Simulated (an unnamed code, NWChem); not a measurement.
## Ligand exchange: C2H5ClSi + SiH3(InH2) → C2H8Si2 + InH2Cl

Species: C2H5ClSi `C=C[SiH2]Cl`, singlet; SiH3(InH2), singlet; C2H8Si2 `C=C[SiH2][SiH3]`, singlet; InH2Cl `[Cl][InH2]`, singlet. The partners trade Cl for SiH3: Si–Cl and In–SiH3 bonds give way to Si–SiH3 and In–Cl.

Shapes, held fixed at every level: PBE0-D4/def2-TZVP. Flexible molecules stand in one conformer, not always the lowest. Programs: the unnamed code. Electronic energies: no zero-point or thermal term.

```tsv
level	kind	ΔE (kJ/mol)	less CCSD(T)/def2-TZVPP
HF/def2-SVP	Hartree–Fock	-11.2	-5.9
HF/def2-TZVPP	Hartree–Fock	-9.3	-4.0
B3LYP-D4/def2-TZVPP	global hybrid	-8.2	-2.9
MP2/def2-SVP	perturbation theory	-10.4	-5.1
CCSD(T)/def2-SVP	coupled cluster or CI	-11.3	-6.0
CCSD/def2-TZVPP	coupled cluster or CI	-4.6	+0.7
CCSD(T)/def2-TZVPP	coupled cluster or CI	-5.3	0.0
```

The highest level, CCSD(T)/def2-TZVPP, gives ΔE = -5.3 kJ/mol; the levels span -11.3 to -4.6. The column of differences is taken from that level and isn't an error. No measured value is set beside it here. For atoms past krypton def2 sets carry core potentials with scalar relativity. Outer-core shells of In are correlated in most correlated rows, in sets that cover them unevenly.

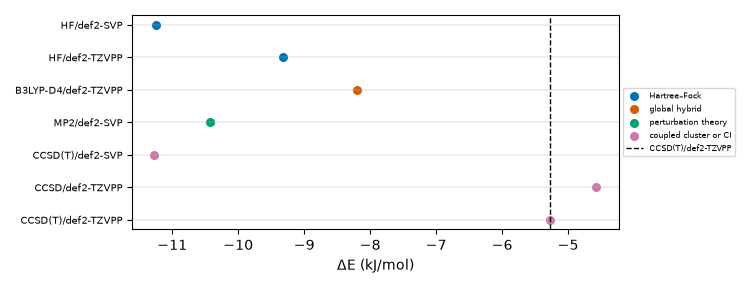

The values of the table, level by level.

The unnamed code was a development build.
